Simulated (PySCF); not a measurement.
# Solver options tried on CaCl

Aim: find out which solver settings change the answer for CaCl.

Method: each script names its method and basis; program: PySCF 2.14.0.

4 further runs of the same task are left out: 4 that didn't finish.

**1. The system as given**

CaCl: 2 atoms, charge 0, spin multiplicity 2.

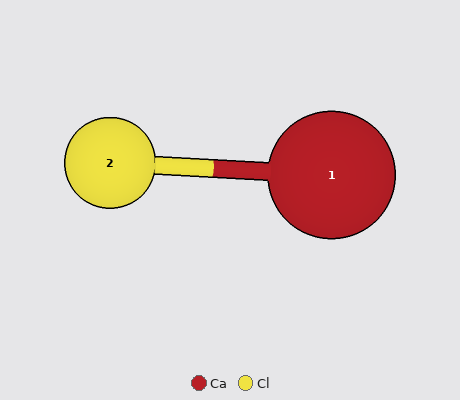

As it starts; calcium red, chlorine yellow; atoms are numbered from 1 in the order of the file.

**2. Base script**

The input, input.py:

```python
from pyscf import gto, scf, cc

mol = gto.M(
    atom='Ca 0 0 0; Cl 0 0 2.381',
    basis='3-21g',
    charge=0,
    spin=1,
    verbose=4,
)
mf = scf.UHF(mol)
mf.kernel()
mycc = cc.CCSD(mf)
mycc.kernel()
mycc.ccsd_t()
mf.dip_moment()
print('orbital energies (hartree):', [e[max(0, n-3):n+3].round(4) for e, n in zip(mf.mo_energy, mol.nelec)])
```

Command:

```sh
$ OMP_NUM_THREADS=1 python input.py
```

Its log is not repeated here.

Base result: E(SCF) = -1130.779958 Eh, 9 cycles, E(CCSD) − E(SCF) = -0.05705 Eh, (T) = -0.00055 Eh, ⟨S²⟩ = 0.751, μ = 5.54 D (of the SCF density).

The bond length is a typed value, not an optimised one.

**3. Damping 0.5**

Run 1 changes damping: none → 0.5.

Edit input.py of step 2 so:

```diff
@@ -10,2 +10,4 @@
 mf = scf.UHF(mol)
+mf.damp = 0.5
+mf.diis_start_cycle = 8
 mf.kernel()
```

Command:

```sh
$ OMP_NUM_THREADS=1 python input.py
```

Log:

```text
PySCF version 2.14.0

[INPUT] verbose = 4
[INPUT] num. atoms = 2
[INPUT] num. electrons = 37
[INPUT] charge = 0
[INPUT] spin (= nelec alpha-beta = 2S) = 1
[INPUT] symmetry False subgroup None
[INPUT] Mole.unit = angstrom
[INPUT] Symbol           X                Y                Z      unit          X                Y                Z       unit  Magmom
[INPUT]  1 Ca     0.000000000000   0.000000000000   0.000000000000 AA    0.000000000000   0.000000000000   0.000000000000 Bohr   0.0
[INPUT]  2 Cl     0.000000000000   0.000000000000   2.381000000000 AA    0.000000000000   0.000000000000   4.499437902589 Bohr   0.0

nuclear repulsion = 75.5649944194876
number of shells = 16
number of NR pGTOs = 66
number of NR cGTOs = 30
basis = 3-21g
ecp = {}

******** <class 'pyscf.scf.uhf.UHF'> ********
method = UHF
initial guess = minao
damping factor = 0.5
level_shift factor = 0
DIIS = <class 'pyscf.scf.diis.CDIIS'>
diis_start_cycle = 8
diis_space = 8
diis_damp = 0
SCF conv_tol = 1e-09
SCF conv_tol_grad = None
SCF max_cycles = 50
direct_scf = True
direct_scf_tol = 1e-13
number electrons alpha = 19  beta = 18
Set gradient conv threshold to 3.16228e-05
init E= -1130.00604869234
[... the frontier-level lines of each cycle are left out ...]

cycle= 1 E= -1130.74269207579  delta_E= -0.737  |g|= 0.187  |ddm|= 1.02
cycle= 2 E= -1130.76862451988  delta_E= -0.0259  |g|= 0.0731  |ddm|= 0.237
cycle= 3 E= -1130.77497542411  delta_E= -0.00635  |g|= 0.0373  |ddm|= 0.131
cycle= 4 E= -1130.77742523758  delta_E= -0.00245  |g|= 0.0237  |ddm|= 0.0879
cycle= 5 E= -1130.77860279138  delta_E= -0.00118  |g|= 0.0165  |ddm|= 0.0634
cycle= 6 E= -1130.77921613586  delta_E= -0.000613  |g|= 0.0119  |ddm|= 0.0468
cycle= 7 E= -1130.77954653659  delta_E= -0.00033  |g|= 0.00877  |ddm|= 0.035
cycle= 8 E= -1130.77985474235  delta_E= -0.000308  |g|= 0.00434  |ddm|= 0.0522
cycle= 9 E= -1130.77993112238  delta_E= -7.64e-05  |g|= 0.00224  |ddm|= 0.0266
cycle= 10 E= -1130.77995780441  delta_E= -2.67e-05  |g|= 0.00025  |ddm|= 0.027
cycle= 11 E= -1130.77995795036  delta_E= -1.46e-07  |g|= 7.86e-05  |ddm|= 0.00155
cycle= 12 E= -1130.77995796159  delta_E= -1.12e-08  |g|= 1.84e-05  |ddm|= 0.000484
cycle= 13 E= -1130.77995796235  delta_E= -7.63e-10  |g|= 4.29e-06  |ddm|= 0.000126
Extra cycle  E= -1130.7799579624  delta_E= -4.48e-11  |g|= 2.42e-06  |ddm|= 1.48e-05
converged SCF energy = -1130.7799579624  <S^2> = 0.75062715  2S+1 = 2.0006271

******** <class 'pyscf.cc.uccsd.UCCSD'> ********
CC2 = 0
CCSD nocc = (np.int64(19), np.int64(18)), nmo = (30, 30)
max_cycle = 50
direct = 0
conv_tol = 1e-07
conv_tol_normt = 1e-06
diis_space = 6
diis_start_cycle = 0
diis_start_energy_diff = 1e+09
Init t2, MP2 energy = -0.0508936727362681
Init E_corr(UCCSD) = -0.0508936727447214
cycle = 1  E_corr(UCCSD) = -0.0549207502466051  dE = -0.0040270775  norm(t1,t2) = 0.0371429
cycle = 2  E_corr(UCCSD) = -0.0563338746666941  dE = -0.00141312442  norm(t1,t2) = 0.0133721
cycle = 3  E_corr(UCCSD) = -0.0569766657376128  dE = -0.000642791071  norm(t1,t2) = 0.00767927
cycle = 4  E_corr(UCCSD) = -0.0571010822884004  dE = -0.000124416551  norm(t1,t2) = 0.00217448
cycle = 5  E_corr(UCCSD) = -0.0570490491287337  dE = 5.20331597e-05  norm(t1,t2) = 0.000903848
cycle = 6  E_corr(UCCSD) = -0.0570503091393497  dE = -1.26001062e-06  norm(t1,t2) = 0.00021959
cycle = 7  E_corr(UCCSD) = -0.0570533242312844  dE = -3.01509193e-06  norm(t1,t2) = 9.53833e-05
cycle = 8  E_corr(UCCSD) = -0.0570536937686231  dE = -3.69537339e-07  norm(t1,t2) = 3.06194e-05
cycle = 9  E_corr(UCCSD) = -0.0570535373836551  dE = 1.56384968e-07  norm(t1,t2) = 1.05046e-05
cycle = 10  E_corr(UCCSD) = -0.0570535697879757  dE = -3.24043206e-08  norm(t1,t2) = 3.69465e-06
cycle = 11  E_corr(UCCSD) = -0.0570535616193064  dE = 8.16866938e-09  norm(t1,t2) = 1.26628e-06
cycle = 12  E_corr(UCCSD) = -0.0570535523674539  dE = 9.25185249e-09  norm(t1,t2) = 4.8846e-07
UCCSD converged
E(UCCSD) = -1130.837011514765  E_corr = -0.05705355236745387
UCCSD(T) correction = -0.000547633301199919
Dipole moment(X, Y, Z, Debye): -0.00000, -0.00000, -5.54340
orbital energies (hartree): [array([-0.3992, -0.3992, -0.2342,  0.0116,  0.0116,  0.0572]), array([-0.4134, -0.3996, -0.3996, -0.009 ,  0.0349,  0.0349])]
```

Wall time 4.6 s (1 thread of Arm Neoverse N1, shared host).

Result: E(SCF) = -1130.779958 Eh (no change), 13 cycles, E(CCSD) − E(SCF) = -0.05705 Eh, (T) = -0.00055 Eh, ⟨S²⟩ = 0.751, μ = 5.54 D (of the SCF density).

The script also starts DIIS later, which adds to the count of cycles.

**4. Convergence threshold 1e-11 hartree**

Run 2 changes convergence threshold: default → 1e-11 hartree.

Edit input.py of step 2 so:

```diff
@@ -10,2 +10,3 @@
 mf = scf.UHF(mol)
+mf.conv_tol = 1e-11
 mf.kernel()
```

Command:

```sh
$ OMP_NUM_THREADS=1 python input.py
```

Log:

```text
[... 23 set-up lines left out, the same as in an earlier log ...]
damping factor = 0
[... 2 set-up lines left out, the same as in an earlier log ...]
diis_start_cycle = 1
[... 2 set-up lines left out, the same as in an earlier log ...]
SCF conv_tol = 1e-11
[... 5 set-up lines left out, the same as in an earlier log ...]
Set gradient conv threshold to 3.16228e-06
init E= -1130.00604869234
[... the frontier-level lines of each cycle are left out ...]

cycle= 1 E= -1130.74269207579  delta_E= -0.737  |g|= 0.187  |ddm|= 1.02
cycle= 2 E= -1130.77375763372  delta_E= -0.0311  |g|= 0.0724  |ddm|= 0.46
cycle= 3 E= -1130.7784204802  delta_E= -0.00466  |g|= 0.0166  |ddm|= 0.149
cycle= 4 E= -1130.77981493081  delta_E= -0.00139  |g|= 0.00525  |ddm|= 0.139
cycle= 5 E= -1130.77995504817  delta_E= -0.00014  |g|= 0.000971  |ddm|= 0.0585
cycle= 6 E= -1130.7799578208  delta_E= -2.77e-06  |g|= 0.000234  |ddm|= 0.00791
cycle= 7 E= -1130.77995795934  delta_E= -1.39e-07  |g|= 3.12e-05  |ddm|= 0.00199
cycle= 8 E= -1130.77995796218  delta_E= -2.84e-09  |g|= 8.47e-06  |ddm|= 0.000251
cycle= 9 E= -1130.77995796239  delta_E= -2.13e-10  |g|= 3.06e-06  |ddm|= 4.7e-05
cycle= 10 E= -1130.77995796241  delta_E= -2.36e-11  |g|= 5.94e-07  |ddm|= 1.67e-05
cycle= 11 E= -1130.77995796242  delta_E= -1.36e-12  |g|= 2.06e-07  |ddm|= 4.13e-06
Extra cycle  E= -1130.77995796242  delta_E= 2.27e-13  |g|= 9.34e-08  |ddm|= 1.32e-06
converged SCF energy = -1130.77995796242  <S^2> = 0.75062736  2S+1 = 2.0006273

******** <class 'pyscf.cc.uccsd.UCCSD'> ********
CC2 = 0
CCSD nocc = (np.int64(19), np.int64(18)), nmo = (30, 30)
max_cycle = 50
direct = 0
conv_tol = 1e-07
conv_tol_normt = 1e-06
diis_space = 6
diis_start_cycle = 0
diis_start_energy_diff = 1e+09
Init t2, MP2 energy = -0.0508936942425061
Init E_corr(UCCSD) = -0.0508936942425203
cycle = 1  E_corr(UCCSD) = -0.0549207561359359  dE = -0.00402706189  norm(t1,t2) = 0.0371428
cycle = 2  E_corr(UCCSD) = -0.0563338787383511  dE = -0.0014131226  norm(t1,t2) = 0.013372
cycle = 3  E_corr(UCCSD) = -0.0569766588637854  dE = -0.000642780125  norm(t1,t2) = 0.00767922
cycle = 4  E_corr(UCCSD) = -0.0571010806310387  dE = -0.000124421767  norm(t1,t2) = 0.00217453
cycle = 5  E_corr(UCCSD) = -0.057049047677651  dE = 5.20329534e-05  norm(t1,t2) = 0.000903878
cycle = 6  E_corr(UCCSD) = -0.0570503079673546  dE = -1.2602897e-06  norm(t1,t2) = 0.000219594
cycle = 7  E_corr(UCCSD) = -0.0570533232140774  dE = -3.01524672e-06  norm(t1,t2) = 9.53839e-05
cycle = 8  E_corr(UCCSD) = -0.0570536927621848  dE = -3.69548107e-07  norm(t1,t2) = 3.06191e-05
cycle = 9  E_corr(UCCSD) = -0.0570535363863557  dE = 1.56375829e-07  norm(t1,t2) = 1.05045e-05
cycle = 10  E_corr(UCCSD) = -0.0570535687880326  dE = -3.24016769e-08  norm(t1,t2) = 3.69469e-06
cycle = 11  E_corr(UCCSD) = -0.0570535606182789  dE = 8.1697537e-09  norm(t1,t2) = 1.2663e-06
cycle = 12  E_corr(UCCSD) = -0.0570535513658991  dE = 9.25237981e-09  norm(t1,t2) = 4.88473e-07
UCCSD converged
E(UCCSD) = -1130.837011513781  E_corr = -0.05705355136589909
UCCSD(T) correction = -0.000547634681727539
Dipole moment(X, Y, Z, Debye):  0.00000,  0.00000, -5.54342
orbital energies (hartree): [array([-0.3992, -0.3992, -0.2342,  0.0116,  0.0116,  0.0572]), array([-0.4134, -0.3996, -0.3996, -0.009 ,  0.0349,  0.0349])]
```

It took 4.6 s on 1 thread of Arm Neoverse N1, shared host.

Outcome: E(SCF) = -1130.779958 Eh (no change), 11 cycles, E(CCSD) − E(SCF) = -0.05705 Eh, (T) = -0.00055 Eh, ⟨S²⟩ = 0.751, μ = 5.54 D (of the SCF density).

**5. Convergence threshold 1e-07 hartree**

Run 3 changes convergence threshold: default → 1e-07 hartree.

Edit input.py of step 2 so:

```diff
@@ -10,2 +10,3 @@
 mf = scf.UHF(mol)
+mf.conv_tol = 1e-07
 mf.kernel()
```

Command:

```sh
$ OMP_NUM_THREADS=1 python input.py
```

Log:

```text
[... 29 set-up lines left out, the same as in an earlier log ...]
SCF conv_tol = 1e-07
[... 5 set-up lines left out, the same as in an earlier log ...]
Set gradient conv threshold to 0.000316228
init E= -1130.00604869234
[... the frontier-level lines of each cycle are left out ...]

cycle= 1 E= -1130.74269207579  delta_E= -0.737  |g|= 0.187  |ddm|= 1.02
cycle= 2 E= -1130.77375763372  delta_E= -0.0311  |g|= 0.0724  |ddm|= 0.46
cycle= 3 E= -1130.7784204802  delta_E= -0.00466  |g|= 0.0166  |ddm|= 0.149
cycle= 4 E= -1130.77981493081  delta_E= -0.00139  |g|= 0.00525  |ddm|= 0.139
cycle= 5 E= -1130.77995504817  delta_E= -0.00014  |g|= 0.000971  |ddm|= 0.0585
cycle= 6 E= -1130.7799578208  delta_E= -2.77e-06  |g|= 0.000234  |ddm|= 0.00791
cycle= 7 E= -1130.77995795934  delta_E= -1.39e-07  |g|= 3.12e-05  |ddm|= 0.00199
cycle= 8 E= -1130.77995796218  delta_E= -2.84e-09  |g|= 8.47e-06  |ddm|= 0.000251
Extra cycle  E= -1130.77995796235  delta_E= -1.69e-10  |g|= 4.75e-06  |ddm|= 2.96e-05
converged SCF energy = -1130.77995796235  <S^2> = 0.750627  2S+1 = 2.0006269

******** <class 'pyscf.cc.uccsd.UCCSD'> ********
CC2 = 0
CCSD nocc = (np.int64(19), np.int64(18)), nmo = (30, 30)
max_cycle = 50
direct = 0
conv_tol = 1e-07
conv_tol_normt = 1e-06
diis_space = 6
diis_start_cycle = 0
diis_start_energy_diff = 1e+09
Init t2, MP2 energy = -0.0508936720029801
Init E_corr(UCCSD) = -0.0508936720349504
cycle = 1  E_corr(UCCSD) = -0.0549207586386491  dE = -0.0040270866  norm(t1,t2) = 0.0371429
cycle = 2  E_corr(UCCSD) = -0.0563338812789284  dE = -0.00141312264  norm(t1,t2) = 0.013372
cycle = 3  E_corr(UCCSD) = -0.0569766701209918  dE = -0.000642788842  norm(t1,t2) = 0.0076792
cycle = 4  E_corr(UCCSD) = -0.0571010834819117  dE = -0.000124413361  norm(t1,t2) = 0.00217441
cycle = 5  E_corr(UCCSD) = -0.0570490514491301  dE = 5.20320328e-05  norm(t1,t2) = 0.000903808
cycle = 6  E_corr(UCCSD) = -0.057050311101646  dE = -1.25965252e-06  norm(t1,t2) = 0.000219585
cycle = 7  E_corr(UCCSD) = -0.0570533260512259  dE = -3.01494958e-06  norm(t1,t2) = 9.53815e-05
cycle = 8  E_corr(UCCSD) = -0.0570536955779586  dE = -3.69526733e-07  norm(t1,t2) = 3.06191e-05
cycle = 9  E_corr(UCCSD) = -0.0570535391928969  dE = 1.56385062e-07  norm(t1,t2) = 1.05045e-05
cycle = 10  E_corr(UCCSD) = -0.0570535715993308  dE = -3.24064339e-08  norm(t1,t2) = 3.6946e-06
cycle = 11  E_corr(UCCSD) = -0.0570535634310118  dE = 8.16831895e-09  norm(t1,t2) = 1.26625e-06
cycle = 12  E_corr(UCCSD) = -0.0570535541794146  dE = 9.25159718e-09  norm(t1,t2) = 4.88442e-07
UCCSD converged
E(UCCSD) = -1130.837011516526  E_corr = -0.05705355417941465
UCCSD(T) correction = -0.000547631312758695
Dipole moment(X, Y, Z, Debye):  0.00000, -0.00000, -5.54341
orbital energies (hartree): [array([-0.3992, -0.3992, -0.2342,  0.0116,  0.0116,  0.0572]), array([-0.4134, -0.3996, -0.3996, -0.009 ,  0.0349,  0.0349])]
```

It took 4.6 s on 1 thread of Arm Neoverse N1, shared host.

Outcome: E(SCF) = -1130.779958 Eh (no change), 8 cycles, E(CCSD) − E(SCF) = -0.05705 Eh, (T) = -0.00055 Eh, ⟨S²⟩ = 0.751, μ = 5.54 D (of the SCF density).

**6. Side by side**

| run | E(SCF) (hartree) | from base (eV) | cycles | gap, α spin (eV) | SCF dipole (D) | after the SCF |
| --- | --- | --- | --- | --- | --- | --- |
| base | -1130.779958 | 0 | 9 | 6.69 | 5.54 | CCSD(T) correlation -1.567 eV |
| damping 0.5 | -1130.779958 | 0.0000 | 13 | 6.69 | 5.54 | CCSD(T) correlation -1.567 eV |
| convergence threshold 1e-11 hartree | -1130.779958 | 0.0000 | 11 | 6.69 | 5.54 | CCSD(T) correlation -1.567 eV |
| convergence threshold 1e-07 hartree | -1130.779958 | 0.0000 | 8 | 6.69 | 5.54 | CCSD(T) correlation -1.567 eV |

Wall time on 1 thread of Arm Neoverse N1, shared host, start-up included: base 4.6 s; damping 0.5 4.6 s; convergence threshold 1e-11 hartree 4.6 s; convergence threshold 1e-07 hartree 4.6 s.

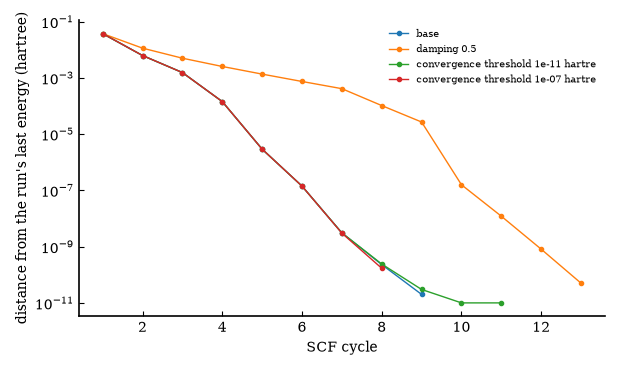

Convergence of the SCF energy, run by run.

**Reading.** No change of the SCF energy comes from damping 0.5 or convergence threshold 1e-11 hartree or convergence threshold 1e-07 hartree. The base needs 9 cycles and the run with damping 0.5 needs 13.
